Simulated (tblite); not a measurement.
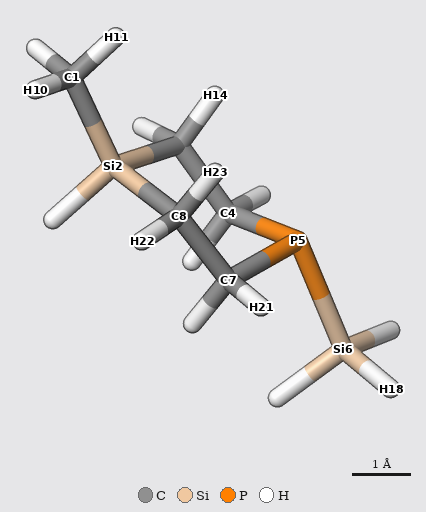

C₅H₁₅PSi₂, before the relaxation. A stick model, seen from a free direction.

Level of theory: tblite 0.8.0, GFN2-xTB geometry optimisation, gas phase.

```xyz
23

C    -3.3593    0.2282    0.5354
Si   -1.6718    0.4736   -0.1638
C    -0.4275    1.0394    1.1803
C     1.0324    0.9755    0.7349
P     1.5657   -0.7818    0.4094
Si    3.5659   -0.4271   -0.4943
C     0.5613   -1.0866   -1.1342
C    -0.9354   -1.1504   -0.8206
H    -3.7588    1.1653    0.9398
H    -4.0640   -0.1215   -0.2307
H    -3.3691   -0.5078    1.3435
H    -1.6887    1.4684   -1.2486
H    -0.6874    2.0796    1.4500
H    -0.5927    0.4360    2.0742
H     1.1931    1.6092   -0.1357
H     1.6544    1.3691    1.5635
H     3.4180    0.5894   -1.5615
H     4.0715   -1.7059   -1.0607
H     4.4815    0.0847    0.5680
H     0.7613   -0.3148   -1.8773
H     0.8691   -2.0423   -1.5560
H    -1.4856   -1.4119   -1.7395
H    -1.1387   -1.9412   -0.0831
```

### Predict the outcome.

After 34 geometry steps the energy has fallen by 0.133 eV. The atom that moves furthest after the best rigid fit is H17 (0.089 Å). Largest moves by element: H 0.089 Å, Si 0.050 Å, P 0.046 Å, C 0.043 Å. Among the contacts that change: C1–Si2 1.843 → 1.896 Å, Si6–H18 1.487 → 1.463 Å, C1–H10 1.098 → 1.084 Å, C3–H13 1.106 → 1.092 Å. Bond angles that change, for instance: P5–Si6–H17 108.2° → 113.9°, C3–Si2–C8 104.1° → 108.3°, Si2–C3–H13 107.2° → 110.7°.

History of the run:

```tsv
step	E − E(0), eV
0	0.0000
1	-0.0693
2	-0.0837
3	-0.0964
4	-0.1054
5	-0.1155
6	-0.1210
7	-0.1231
8	-0.1242
9	-0.1253
10	-0.1262
11	-0.1270
13	-0.1287
14	-0.1295
15	-0.1300
16	-0.1305
18	-0.1313
19	-0.1315
20	-0.1316
21	-0.1317
23	-0.1319
24	-0.1320
25	-0.1321
26	-0.1322
28	-0.1323
29	-0.1324
30	-0.1324
31	-0.1325
33	-0.1325
34	-0.1326
```

The structure at the end:

```xyz
23

C    -3.3747    0.2275    0.5433
Si   -1.6254    0.4593   -0.1505
C    -0.4367    1.0680    1.2082
C     1.0143    0.9800    0.7451
P     1.5218   -0.7831    0.4217
Si    3.5240   -0.4064   -0.4972
C     0.5417   -1.0826   -1.1338
C    -0.9524   -1.1833   -0.8422
H    -3.7602    1.1630    0.9324
H    -4.0531   -0.1110   -0.2314
H    -3.3983   -0.5013    1.3470
H    -1.6271    1.4554   -1.2440
H    -0.6631    2.0999    1.4864
H    -0.5539    0.4666    2.1122
H     1.1600    1.5776   -0.1602
H     1.6902    1.3646    1.5167
H     3.5046    0.5849   -1.5802
H     4.0129   -1.6749   -1.0367
H     4.4164    0.0742    0.5572
H     0.7347   -0.2792   -1.8516
H     0.9154   -2.0180   -1.5645
H    -1.4790   -1.4623   -1.7578
H    -1.1169   -1.9920   -0.1271
```

After the run, drawn alike:

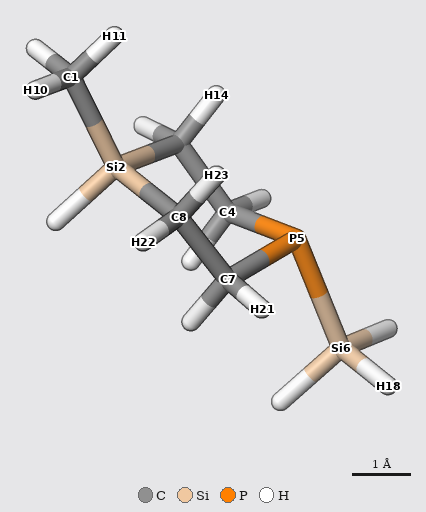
